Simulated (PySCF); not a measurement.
**Excited-state calculation of C2H8OSi2**

System: C2H8OSi2.
Method: TDDFT PBE0/def2-SVPD, vertical, gas phase, core orbitals frozen in the response (PySCF 2.14.0).

The geometry comes from this level: GFN2-xTB, normal-mode sample at 300 K. It belongs to a series of runs on one base structure; here: normal-mode sample 0 at 300 K.

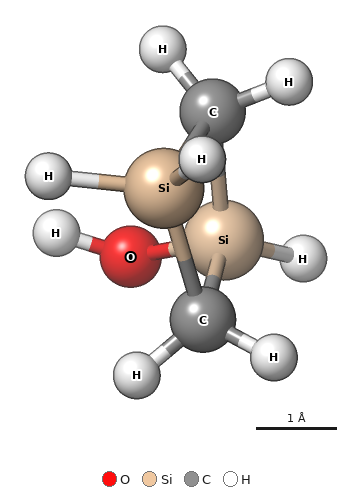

Figure 1. The input geometry (ball-and-stick view, seen at an oblique angle). Bond lengths as drawn: C–H 1.08 to 1.10 Å, C–Si 1.93 to 2.00 Å, H–O 0.98 Å, H–Si 1.46 to 1.50 Å and O–Si 1.62 Å.

Input:
```
{"job": {"kind": "uv", "xc": "PBE0", "basis": "def2-SVPD", "nstates": 5, "ntriplets": 2}, "charge": 0, "multiplicity": 1}
O      2.310700    -0.115001    -0.698979
Si     1.187114    -0.001263     0.461469
C     -0.301536    -1.334624     0.356352
Si    -1.539773     0.030674    -0.284508
C     -0.167187     1.345097     0.178532
H      2.129559     0.046992    -1.651822
H      2.307698     0.099045     1.452654
H     -0.225362    -2.119797    -0.389940
H     -0.587978    -1.775596     1.300904
H     -1.716397    -0.009986    -1.731010
H     -2.914050     0.177457     0.188208
H     -0.620107     1.739434     1.101517
H      0.097836     2.121076    -0.536672
```

The first line tells a small driver script what to run in PySCF; the rest is the geometry in Å.

Hardware: 1 CPU thread, shared host.

Run as:
```bash
OMP_NUM_THREADS=1 python <driver script> task.json out
```

Output:
```
coarse grid: 11472 points
cycle   1  E = -734.3278180892  dE =  2.886e-01  |g| = 7.609e-01  |ddm| = 4.252e+00
cycle   2  E = -734.1725309703  dE =  1.553e-01  |g| = 1.151e+00  |ddm| = 1.820e+00
cycle   3  E = -734.4487135726  dE = -2.762e-01  |g| = 1.122e-01  |ddm| = 1.087e+00
cycle   4  E = -734.4510084934  dE = -2.295e-03  |g| = 4.709e-02  |ddm| = 1.637e-01
cycle   5  E = -734.4515886181  dE = -5.801e-04  |g| = 7.649e-03  |ddm| = 6.316e-02
cycle   6  E = -734.4516059029  dE = -1.728e-05  |g| = 1.673e-03  |ddm| = 1.543e-02
cycle   7  E = -734.4516067248  dE = -8.219e-07  |g| = 3.424e-04  |ddm| = 3.250e-03
final grid: 100456 points
cycle   8  E = -734.5504461648  dE = -1.501e-05  |g| = 7.581e-03  |ddm| = 5.226e-02
cycle   9  E = -734.5504269793  dE =  1.919e-05  |g| = 1.197e-02  |ddm| = 1.881e-02
cycle  10  E = -734.5504595572  dE = -3.258e-05  |g| = 6.450e-04  |ddm| = 1.182e-02
cycle  11  E = -734.5504596399  dE = -8.266e-08  |g| = 1.558e-04  |ddm| = 7.483e-04
cycle  12  E = -734.5504596462  dE = -6.361e-09  |g| = 3.814e-05  |ddm| = 2.761e-04
cycle  13  E = -734.5504596467  dE = -4.543e-10  |g| = 8.986e-06  |ddm| = 8.312e-05
```

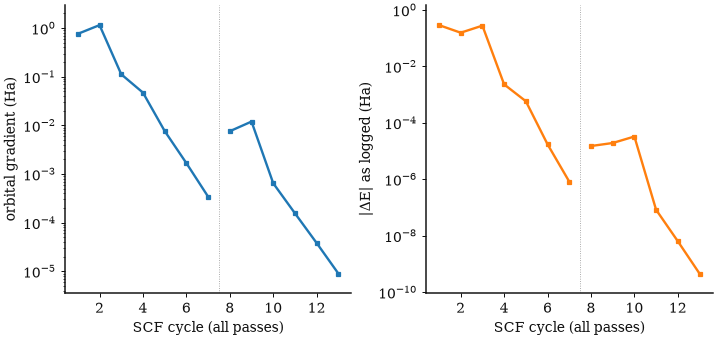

Figure 2. Convergence of the self-consistent field: orbital gradient and size of the energy change against the SCF cycle. The dotted line marks the change from a coarse to the final integration grid. The first 7 cycles use a coarse grid, the final grid takes over at cycle 8, and the field converges after 13 cycles in all.

```
converged SCF energy = -734.5504596467

Static polarisability (au): isotropic 80.808, principal 69.150 74.980 98.294

Singlet excitations
state   eV       nm        f      main configurations
  1   6.4914    191.0   0.00466   H->L+1 0.80
  2   6.5516    189.2   0.00471   H->L 0.87
  3   6.7443    183.8   0.00668   H-1->L+1 0.76, H->L+1 0.10, H-1->L+2 0.09
  4   6.8442    181.2   0.00167   H-2->L+1 0.83
  5   6.8673    180.5   0.00625   H-2->L 0.73

Triplet excitations (Tamm-Dancoff, eV): 6.0817 6.1811
```

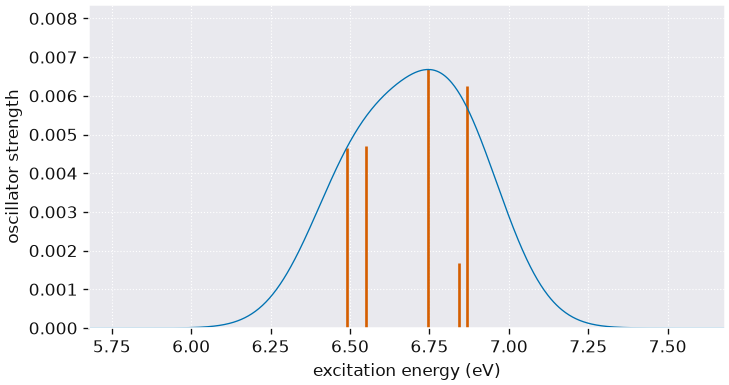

Figure 3. Computed excitations as sticks (degenerate states added up, dark ones marked on the axis), with a Gaussian envelope of 0.35 eV full width at half maximum, scaled to the tallest. Of the 5 states the lowest lies at 6.49 eV (f = 0.005); the strongest line is at 6.74 eV, or 184 nm (f = 0.007).

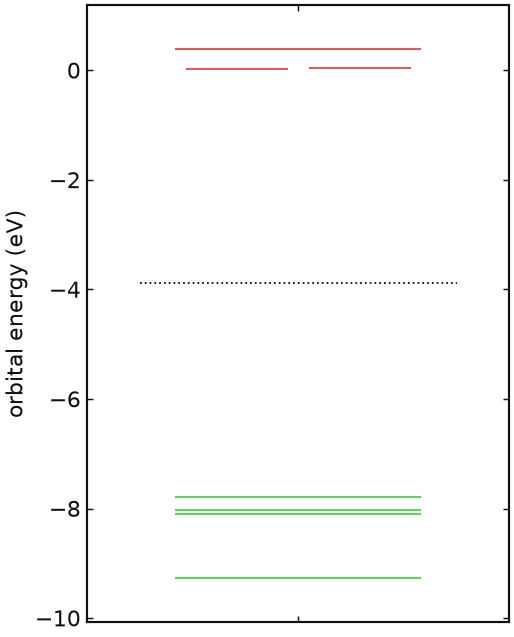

Figure 4. Orbital energies near the frontier; the dotted line parts filled from empty levels, and levels within 0.02 eV of each other stand side by side. Highest filled −7.80 eV, lowest empty 0.03 eV, 7.83 eV apart.

Results in brief:

```csv
quantity,value
outcome,converged
total energy,−734.550460 hartree
HOMO,−7.80 eV
LUMO,0.03 eV
dipole moment,1.21 D
mean polarisability,80.81 a.u.
lowest singlet excitation,6.49 eV
wall time,17 s
peak memory,0.73 GiB
```
